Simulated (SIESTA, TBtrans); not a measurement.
# Transport through 21 atomic layers of GaSb(001), Sb-terminated, between Mo(100) leads (relaxed at zero bias, lead layers held), part 3 of 3

Aim: how much does the transmission of 21 atomic layers of GaSb(001), Sb-terminated, between Mo(100) leads (relaxed at zero bias, lead layers held) hang on the level of theory, and what does each level cost? The current runs along the third cell vector; the first and last atoms are layers of the leads.

SIESTA 5.4.2 and TBtrans 5.4.2; PBE, numerical atomic orbitals (DZP), PseudoDojo norm-conserving files converted to PSML; other levels are named step by step (the session's first sound run).

So far, conductance (G₀): step 5 (transmission at zero bias, case PBE, DZP, periodic) 0.00736. Also open channels of the lead: step 5 3.28.

### 7. T(E) at 0 V, case basis SZP

This step: PBE, numerical atomic orbitals (SZP), PseudoDojo norm-conserving files converted to PSML; Hamiltonian of the periodic cell between leads' self-energies (TBtrans 5.4.2).

Input file TBT.fdf:

```
TS.Voltage 0 eV
TBT.HS DEV.TSHS
%block TBT.k
  6 0 0 0.0
  0 6 0 0.0
  0 0 1 0.0
%endblock TBT.k
%block TBT.Contour.line
  from -1.02 eV to 1.02 eV
  delta 0.04 eV
  method mid-rule
%endblock TBT.Contour.line
TBT.T.Bulk true
TBT.DOS.Gf true
TBT.T.Eig 3
TBT.Elecs.Eta 0.0001 eV
%include DEV.fdf
```

Command:

```console
$ OMP_NUM_THREADS=1 mpirun -n 4 tbtrans TBT.fdf > szp.tbt0.out
```

Output:

```text
[set-up: chosen lines alone; mixer, timer, moment and ruler lines and repeats of a warning are left out throughout]
                           *  WELCOME TO TBtrans  *
reinit: Reading from file TBT.fdf
reinit: System Label: DEV
tbt: Number of transport k-points = 20
tbt: Electronic temperature (reference)             =  300.0000 K
tbt: No applied bias
tbt:           >> Electrodes <<
tbt: >> Left
tbt:   Chemical shift                               =    0.000000 eV
tbt:   Electronic temperature                       =  300.000000 K
[...]
Overlap          :  S(98,5207)|@R=2 = -0.528E-11
 Right principal cell is extending out with 128 elements:
    Atom 1 connects with atom 8
    Orbital 7 connects with orbital 98
    Hamiltonian value: |H(7,7898)|@R=-2 =  0.431E-06 eV
    Overlap          :  S(7,7898)|@R=-2 = -0.528E-11
Region (31): [A]-device
  [ 9 -- 39 ]
  [ 1 -- 8 ]
  [ 9 -- 14 ]
  [ 40 -- 47 ]
  [ 33 -- 39 ]
Region (6): [TRI] device region
tbt: [memory] sum of electrode and sparse: 14.756 MB
tbt: Estimated file size of DEV.TBT.nc: 2.490 MB
[...]
Currents (ensure entire Fermi function window):
Left -> Right, V [V] / I [A]:  0.00000     V /  0.00000     A
Left -> Right, V [V] / P [W]:  0.00000     V /  0.00000     W
```

Run time: 63 s. Hardware: 4 MPI ranks of Intel Xeon Platinum 8259CL at 2.50GHz (Skylake/Cascade Lake), shared host; peak memory 0.25 GiB.

This step gave:

* transmission at the Fermi level: 0.005943
* conductance: 0.007958 G₀
* conductance per area: 3.09e12 S/m²

One spin. Transmission against energy, zero at the Fermi level:

| energy (eV) | transmission |
| --- | --- |
| -1.000 | 0.178 |
| -0.880 | 0.0358 |
| -0.760 | 0.142 |
| -0.640 | 0.0868 |
| -0.520 | 0.0565 |
| -0.480 | 0.0693 |
| -0.400 | 0.0291 |
| -0.280 | 0.00759 |
| -0.160 | 0.0149 |
| -0.040 | 0.0107 |
| 0.000 | 0.00594 |
| 0.040 | 0.00384 |
| 0.160 | 0.00263 |
| 0.280 | 0.00298 |
| 0.400 | 0.0645 |
| 0.520 | 0.137 |
| 0.560 | 0.166 |
| 0.640 | 0.144 |
| 0.720 | 0.162 |
| 0.760 | 0.152 |
| 0.880 | 0.215 |
| 1.000 | 0.123 |

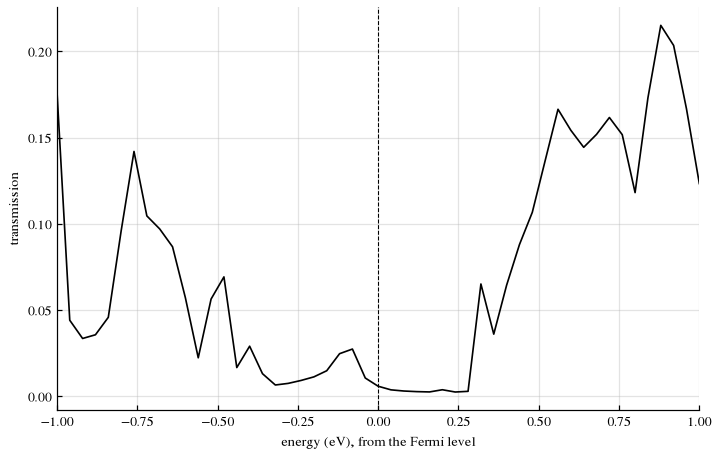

Transmission, plotted against energy.

The conductance is 0.00796 G0, 8.1 % over that of the case PBE, DZP, periodic. That is a thermal mean; T at the Fermi level itself gives 0.00594 G0. The largest eigenchannels at the Fermi level pass 0.0057 and 2.4e-4 (means over the transverse mesh). Per area that is a resistance of 0.324 Ω µm².

### 8. The ladder of levels

This step: transmission of one junction over levels of basis, functional and code, with cost (SIESTA post-processed).

The levels are set side by side. They share one geometry, unless a row names other leads, so they differ by the settings that each row names.

Times from shared hosts. Ladder, by row:

| level | program | T at E_F, sum over listed spins | conductance (G0) | r.m.s. of T(E) from the first row | core-minutes, all zero-bias steps |
| --- | --- | --- | --- | --- | --- |
| PBE, DZP, periodic | TBtrans | 0.005226 | 0.007363 | 0 | 142.5 |
| basis SZP | TBtrans | 0.005943 | 0.007958 | 0.02213 | 54.83 |

1e-10 stands for smaller values and for energies where a level's lead has no channel. The transmission by energy, zero at the Fermi level:

| energy (eV) | PBE, DZP, periodic | basis SZP |
| --- | --- | --- |
| -1.000 | 0.229 | 0.178 |
| -0.920 | 0.0351 | 0.0336 |
| -0.800 | 0.0462 | 0.0960 |
| -0.760 | 0.158 | 0.142 |
| -0.720 | 0.107 | 0.105 |
| -0.600 | 0.131 | 0.0572 |
| -0.520 | 0.0297 | 0.0565 |
| -0.440 | 0.0592 | 0.0168 |
| -0.400 | 0.0133 | 0.0291 |
| -0.320 | 0.0202 | 0.00665 |
| -0.200 | 0.0153 | 0.0114 |
| -0.120 | 0.0308 | 0.0248 |
| 0.000 | 0.00523 | 0.00594 |
| 0.120 | 0.00300 | 0.00281 |
| 0.200 | 0.00450 | 0.00390 |
| 0.320 | 0.0423 | 0.0652 |
| 0.400 | 0.0871 | 0.0645 |
| 0.480 | 0.125 | 0.107 |
| 0.560 | 0.167 | 0.166 |
| 0.600 | 0.157 | 0.154 |
| 0.680 | 0.185 | 0.152 |
| 0.720 | 0.161 | 0.162 |
| 0.800 | 0.118 | 0.118 |
| 0.880 | 0.247 | 0.215 |
| 1.000 | 0.136 | 0.123 |

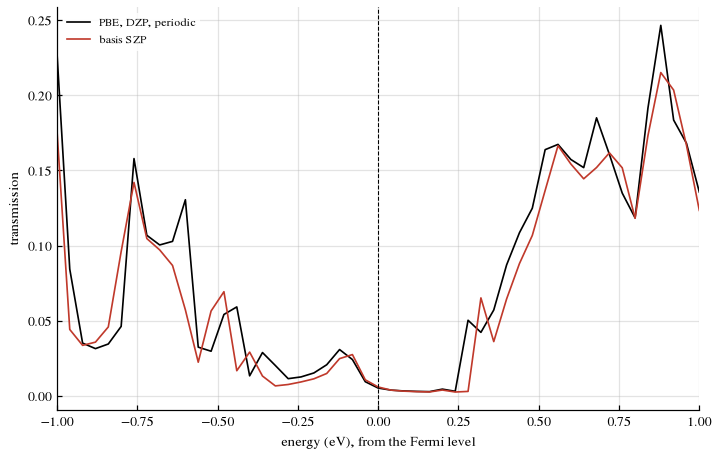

Transmission against energy.

### 9. Outcome

```yaml
conductance_pbe_dzp_periodic: 0.00736 G₀
conductance_basis_szp: 0.00796 G₀
largest_force_component_left_on_a_free_atom_in_the_relaxation_shown_at_its_settings: 0.0891 eV/Å
```

In words: The conductance is 0.00736 G0 by PBE, DZP, periodic and spans 0.00736 (PBE, DZP, periodic) to 0.00796 G0 (basis SZP) over the 2 levels of the ladder counted here; side tests aren't counted. So the choice hardly matters here. In the case PBE, DZP, periodic the junction passes 0.23 % of what the lead's channels allow, which is tunnelling. Among rungs that give a conductance the cost spans 55 to 142 core-minutes on shared hosts, where costs within about 30 % count as alike and the number of cycles enters too; among the ladder's rungs the cheapest within 10 % of the conductance by PBE, DZP, periodic is basis SZP, a match at the Fermi level that need not hold over the whole curve. The transverse mesh and the energy step were not refined, so the conductance is not shown to be converged. The barrier is strained to the lead's lattice, with one termination and registry; semilocal functionals give it too small a gap. Of the session's 8 records, 1 is not shown: repeated electrode runs and relaxations, cycles of the same form as earlier ones, some side tests of settings, or summaries that rest on unsound runs.

[Logs are printed without paths, hosts, clocks, repeated set-up lines and the standing remarks that a program may print on its own settings, such as how far it seeks lower states.]

[Hosts, paths, dates, database ids (printed as entryN), source tags and the programs' standing remarks are cut or masked in the printed files.]

[The hand estimate by Mott's formula is printed only where it lies within 25 % of the full integral.]
